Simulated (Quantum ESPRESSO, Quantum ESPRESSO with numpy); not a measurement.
# MgI2 (invented, fluorite type): band edges, effective masses and transport, part 6 of 6

How do electrons and holes move in MgI2 (invented, fluorite type)? Find the band edges, their curvature and the transport coefficients against doping.

Quantum ESPRESSO 7.5; DFT PBE, scalar-relativistic, plane waves, GBRV ultrasoft pseudopotentials.

So far. Step 6 (Bands along a path): The path shows an indirect gap of 0.59 eV (valence top at X, conduction bottom at Γ). The least direct gap is 1.08 eV. Step 7 (Curvature at the band edges): The refined gap is 0.588 eV, within a few meV of the value on the ground-state mesh. Spin–orbit coupling is left out, and with these heavy atoms it can move the edges and change the masses.

## Step 8: Transport from the interpolated bands

Boltzmann transport with one relaxation time: doping only moves the chemical potential, and τ drops out of the Seebeck and Hall coefficients.

This step: DFT PBE, scalar-relativistic, plane waves, GBRV ultrasoft pseudopotentials (Quantum ESPRESSO with numpy post-processing).

This step gave:

```yaml
hole_density_of_states_mass_at_300_k: 2.17 m_e, all valleys
electron_density_of_states_mass_at_300_k: 0.162 m_e, all valleys; rough where light
gap_used: 0.5878 eV
```

Rigid bands, constant relaxation time; rows that the mesh does not resolve are left out; x, y and z agree. Transport, by row, the first 40 of 47 rows:

```
T (K)  doping (cm^-3, + holes)  mu - E_VBM (eV)  S x (uV/K)  sigma/tau x (1/(Ω m s))  kappa_e/tau x (W/(m K s))  S² sigma/tau x (W/(m K² s))  R_H, B along z (cm³/C)  Lorenz number (1e-8 V²/K²)  conductivity mass (m_e)  minority/majority carriers  mean S with tau ~ 1/DOS (uV/K)
  300                 -1.00e21            1.265       -39.5                  5.39e19                    3.92e14                      8.41e10                -0.00544                        2.42                    0.523                    4.50e-23                            -9.6
  300                 -3.00e20            1.122       -48.6                  2.18e19                    1.76e14                      5.14e10                 -0.0199                        2.69                    0.388                    3.80e-20                            63.7
  300                 -1.00e20           0.9581         -29                  1.04e19                    7.68e13                       8.75e9                 -0.0609                        2.46                    0.271                    6.40e-17                            -0.9
  300                 -3.00e19           0.7765       -55.5                  3.98e18                    2.74e13                      1.23e10                  -0.206                        2.29                    0.213                    2.40e-13                           -26.7
  300                 -1.00e19           0.6804      -100.8                  1.49e18                    9.54e12                      1.51e10                  -0.624                        2.13                    0.189                    3.00e-11                           -65.1
  300                 -1.00e18           0.5804      -262.2                  1.62e17                    9.18e11                      1.11e10                   -6.26                        1.89                    0.174                     1.40e-8                          -211.2
  300                 -1.00e17           0.5162      -455.7                  1.64e16                    9.06e10                       3.40e9                   -62.6                        1.85                    0.172                     1.70e-6                            -402
  300                  1.00e17           0.1728       800.8                  4.52e15                    2.50e10                       2.90e9                    29.9                        1.85                    0.624                     1.70e-6                           753.6
  300                  1.00e18           0.1132       602.5                  4.52e16                    2.50e11                      1.64e10                    2.99                        1.84                    0.624                     1.70e-8                           556.1
  300                  3.00e18           0.0846         508                  1.36e17                    7.50e11                      3.50e10                   0.995                        1.85                    0.624                     1.90e-9                           461.8
  300                  1.00e19           0.0527       404.8                  4.52e17                    2.51e12                      7.40e10                   0.298                        1.85                    0.624                    1.70e-10                           359.3
  300                  3.00e19           0.0222       311.6                  1.36e18                    7.61e12                      1.32e11                  0.0992                        1.87                    0.622                    1.70e-11                           267.9
  300                  1.00e20          -0.0161       212.8                  4.56e18                    2.63e13                      2.06e11                  0.0295                        1.92                    0.618                    1.20e-12                           173.1
  300                  3.00e20          -0.0645       131.9                  1.38e19                    8.49e13                      2.39e11                 0.00964                        2.06                    0.614                    6.00e-14                            96.1
  300                  1.00e21          -0.1555        66.7                  4.48e19                    2.97e14                      1.99e11                 0.00265                        2.21                    0.628                    5.30e-16                            40.4
  600                 -1.00e21            1.252         -74                  5.29e19                    7.49e14                      2.90e11                -0.00543                        2.36                    0.533                    7.30e-12                             6.2
  600                 -3.00e20            1.092       -86.6                  2.12e19                    3.74e14                      1.59e11                 -0.0204                        2.94                    0.398                    5.40e-10                            56.8
  600                 -1.00e20           0.9345       -71.4                  9.94e18                    1.66e14                      5.07e10                 -0.0624                        2.79                    0.283                     3.40e-8                            -1.2
  600                 -3.00e19           0.7598      -107.4                  3.77e18                    5.04e13                      4.35e10                  -0.209                        2.23                    0.224                     3.30e-6                           -55.9
  600                 -1.00e19           0.6531        -174                  1.38e18                    1.68e13                      4.19e10                  -0.629                        2.02                    0.204                     7.80e-5                          -121.2
  600                 -3.00e18           0.5703      -264.8                  4.34e17                    5.19e12                      3.04e10                    -2.1                           2                    0.195                      0.0013                          -209.4
  600                 -1.00e18           0.5078      -349.6                  1.49e17                    2.38e12                      1.82e10                   -6.17                        2.66                    0.192                       0.013                          -297.8
  600                 -1.00e17           0.4151      -337.3                  2.97e16                    4.01e12                       3.37e9                   -27.1                        22.6                        -                        0.44                          -441.8
  600                  1.00e17           0.3723         4.2                  1.95e16                    5.85e12                       349000                   -25.5                          50                        -                        0.44                          -497.3
  600                  1.00e18           0.2823       627.6                  4.75e16                    2.83e12                      1.87e10                    1.68                        9.93                    0.602                       0.014                          -248.4
  600                  3.00e18            0.226       587.2                  1.35e17                    2.25e12                      4.67e10                   0.881                        2.77                    0.626                      0.0015                           292.4
  600                  1.00e19           0.1633       490.3                  4.48e17                    5.02e12                      1.08e11                   0.277                        1.87                    0.629                     1.40e-4                           415.9
  600                  3.00e19           0.1051       396.7                  1.34e18                    1.44e13                      2.12e11                  0.0924                        1.79                    0.629                     1.50e-5                           346.7
  600                  1.00e20           0.0378       294.9                  4.48e18                    4.84e13                      3.89e11                  0.0275                         1.8                     0.63                     1.20e-6                           248.8
  600                  3.00e20          -0.0331       205.6                  1.34e19                    1.48e14                      5.64e11                 0.00897                        1.85                    0.633                     1.00e-7                           162.2
  600                  1.00e21          -0.1406       118.5                  4.30e19                    5.16e14                      6.04e11                 0.00245                           2                    0.655                     3.90e-9                            82.6
  900                 -1.00e21             1.23      -100.8                  5.12e19                    1.05e15                      5.20e11                -0.00548                        2.27                     0.55                     5.90e-8                            26.9
  900                 -3.00e20             1.05      -122.5                  2.03e19                    5.43e14                      3.04e11                  -0.021                        2.97                    0.417                     2.00e-6                            37.2
  900                 -1.00e20           0.8897      -124.3                  9.11e18                    2.52e14                      1.41e11                 -0.0653                        3.08                    0.309                     4.70e-5                             -17
  900                 -3.00e19           0.7232        -165                  3.41e18                    8.17e13                      9.30e10                  -0.216                        2.66                    0.248                      0.0014                           -86.8
  900                 -1.00e19           0.6057      -229.2                  1.27e18                    3.57e13                      6.66e10                  -0.627                        3.13                    0.226                       0.018                          -163.2
  900                 -3.00e18           0.5123      -257.4                  4.89e17                    3.72e13                      3.24e10                   -1.59                        8.45                        -                        0.17                          -244.1
  900                 -1.00e18           0.4671      -198.4                  3.18e17                    4.98e13                      1.25e10                   -2.17                        17.4                        -                        0.52                          -286.5
  900                 -1.00e17            0.444      -125.3                  2.69e17                    5.75e13                       4.22e9                   -2.27                        23.8                        -                        0.94                          -307.4
  900                  1.00e17           0.4388      -104.1                  2.60e17                    5.91e13                       2.82e9                   -2.26                        25.2                        -                        0.94                          -311.8
```

Mean of the diagonal. The Seebeck coefficient by p-type doping:

```
p-type doping (cm^-3)  300 K (μV/K)  600 K (μV/K)  900 K (μV/K)
               1.0e17           801           4.2          -104
               1.0e18           602           628           6.9
               3.0e18           508           587           247
               1.0e19           405           490           470
               3.0e19           312           397           440
               1.0e20           213           295           345
               3.0e20           132           206           255
               1.0e21          66.7           118           162
```

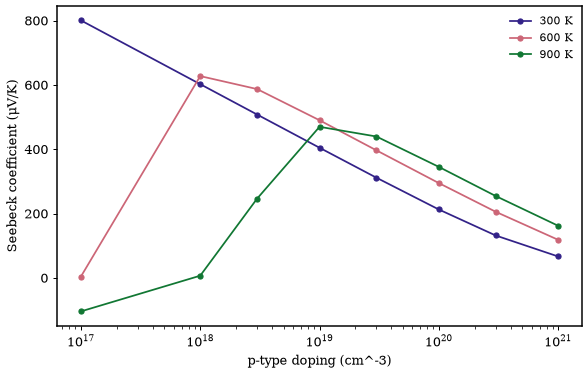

Seebeck coefficient, plotted against p-type doping.

Density of states against energy, zero at the valence-band maximum; read off at these points:

| energy (eV) | density of states (states/eV/cell) |
| --- | --- |
| -1.40 | 2.52 |
| -1.20 | 2.62 |
| -1.00 | 3.28 |
| -0.80 | 3.41 |
| -0.60 | 3.01 |
| -0.52 | 3.35 |
| -0.40 | 1.98 |
| -0.20 | 1.34 |
| 0.00 | 0.059 |
| 0.20 | 0 |
| 0.40 | 0 |
| 0.60 | 0.00400 |
| 0.80 | 0.033 |
| 1.00 | 0.067 |
| 1.20 | 0.546 |
| 1.40 | 1.13 |
| 1.60 | 1.38 |
| 1.80 | 1.60 |
| 1.94 | 2.26 |
| 2.00 | 2.12 |

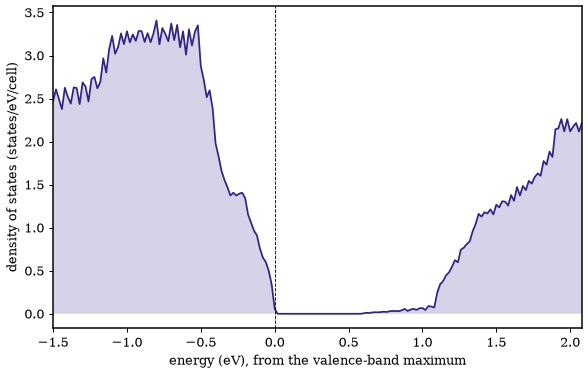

Density of states against energy.

The hot, lightly doped rows show conduction by both carriers. Its onset is set by the gap, which a semilocal level does not get right.

Settings: bands on 14×14×14 points, 692 star functions (5 a point), sums on 90×90×90; no shift of the gap.

The thermal density-of-states mass of electrons, 0.16 mₑ, agrees with 0.16 mₑ from the curvature and the valley count.

## Step 9: Results

```
gap                                                      : 0.588 eV, indirect
valence-band maximum                                     : X
conduction-band minimum                                  : Γ
electron masses (mₑ)                                     : 0.158, 0.158, 0.158
hole masses (mₑ)                                         : 0.245, 2.1, 2.1
hole valleys                                             : 3
Seebeck coefficient at 300 K, n-type 1e19 cm⁻³ (x, y, z) : -101, -101, -101 µV/K
Seebeck coefficient at 300 K, p-type 1e19 cm⁻³ (x, y, z) : 405, 405, 405 µV/K
```

**Reading.** MgI2 (invented, fluorite type) has an indirect gap of 0.59 eV at this level, from X to Γ, with conductivity masses of 0.16 mₑ (from the curvature) for electrons and 0.60 mₑ for holes. The conduction valley is nearly isotropic. At 1e20 cm⁻³ and 300 K the power factor over τ is larger for holes, by a factor of 24; equal relaxation times are assumed, which favours heavy bands. At low doping and high temperature, carriers excited across this gap cut the Seebeck coefficient and raise the Lorenz number. Between 1e17 and 1e18 cm⁻³ the Seebeck coefficient of holes falls by 198 µV/K, the (k/e) ln 10 = 198 µV/K a decade of a non-degenerate gas. Semilocal functionals usually give gaps that are too small, and light masses that are too light along with them. Spin–orbit coupling is left out, which can shift and split bands of the heavier elements. The structure was built on a prototype and is not known to exist; its stability against other structures was not tested. A zone-centre mode is imaginary: this structure is unstable and would distort. An elastic constant combination is negative: this structure is mechanically unstable.

Wall times in the study that this comes from, which may hold more runs than are used here (Quantum ESPRESSO's pw.x, PBE, MgI2, 3 atoms, cutoff 45 Ry), all on 4 MPI ranks of Arm Neoverse V1, shared host:

| run | k-mesh | dense mesh | runs | wall time |
| --- | --- | --- | --- | --- |
| SCF | 4×4×4 | – | 1 | 4.8 s |
| cell relaxation | 8×8×8 | – | 1 | 84 s |
| SCF | 8×8×8 | – | 1 | 16 s |
| states at fixed density | 14×14×14 | 14×14×14 | 1 | 35 s |
| bands at fixed density | – | – | 2 | 19 to 60 s each |

Each time is that of one step. Some steps read the files of earlier runs, which need not all be listed here.

[Launcher and loader lines and one remark on files are left out of these logs.]

[Logs are printed without paths, hosts, clocks, repeated set-up lines and the standing remarks that a program may print on its own settings, such as how far it seeks lower states.]

[Hosts, paths, dates, database ids (printed as entryN), source tags and the programs' standing remarks are cut or masked in the printed files.]
